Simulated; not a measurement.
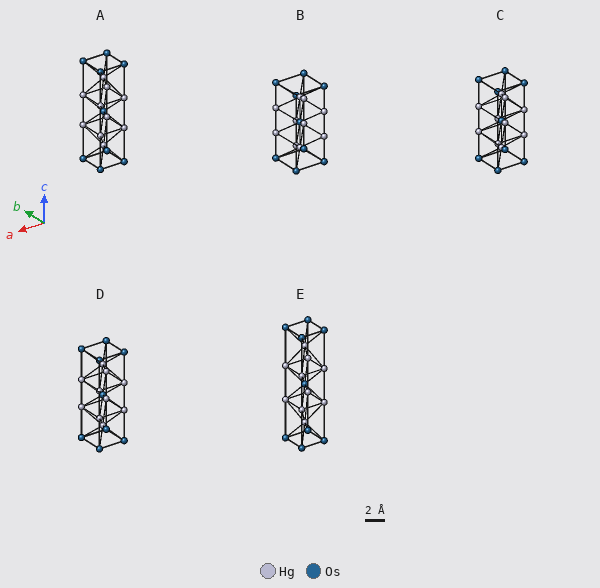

5 geometries from one relaxation of crystalline Hg$_{2}$Os (built on the MoSi2 (C11b)_139 type) (coarse preliminary run), in shuffled order. A ball-and-stick model of the conventional cell (2 times the calculation's cell), seen from a free direction. Lengths and directions refer to the drawn axes.

Case: MoSi2 (C11b) type (I4/mmm, No. 139).

Method: DFT PBE, scalar-relativistic, plane waves, PAW. Settings: plane-wave cutoff 420 eV; k-point mesh 6 × 6 × 6; occupations gaussian; smearing width 0.1 eV; no spin polarisation; cell and atoms relaxed; force threshold 0.04 eV/Å; at most 70 steps.

Q: Put them in the order of the run, from the start to the converged end.

A: B, C, D, A, E. They are steps 0, 4, 7, 12, 20, at +204 meV per atom, +116 meV per atom, +62.9 meV per atom, +24.0 meV per atom relative to the last. The largest moves relative to the cell, 0.16 Å, are those of Hg atoms. Os stays in place. The drawn cell changes as follows: a = b 3.682 → 2.947 Å (−20.0 %), c 9.031 → 13.222 Å (+46.4 %); the volume changes by −6.2 %. Among the contacts that change: Hg–Os 3.025 → 4.586 Å, Hg–Hg 2.980 → 4.050 Å, Os–Os 3.682 → 2.947 Å, Hg–Hg 3.682 → 2.947 Å. Bond angles that change, for instance: Os–Hg–Os 120.4° → 91.6°, Os–Hg–Os 75.7° → 60.9°. The space group stays I4/mmm (No. 139). The energy falls by 204 meV per atom in 16 accepted moves (20 points after the start). Largest force component: 0.5 eV/Å at the start, 0.011 eV/Å at the end. Pressure: −8.28 GPa at the start and −0.05 GPa at the end. The line search rejected the trial step at point 18 of the run. The SCF was repeated 3 times at an unchanged geometry on a basis and grid sized afresh for the cell, which shifted the energy by 11.3 meV per atom at most. Cost: 52 s on 1 thread of Intel(R) Xeon(R) Platinum 8375C CPU @ 2.90GHz (Ice Lake) (shared host), peak memory 0.42 GiB.
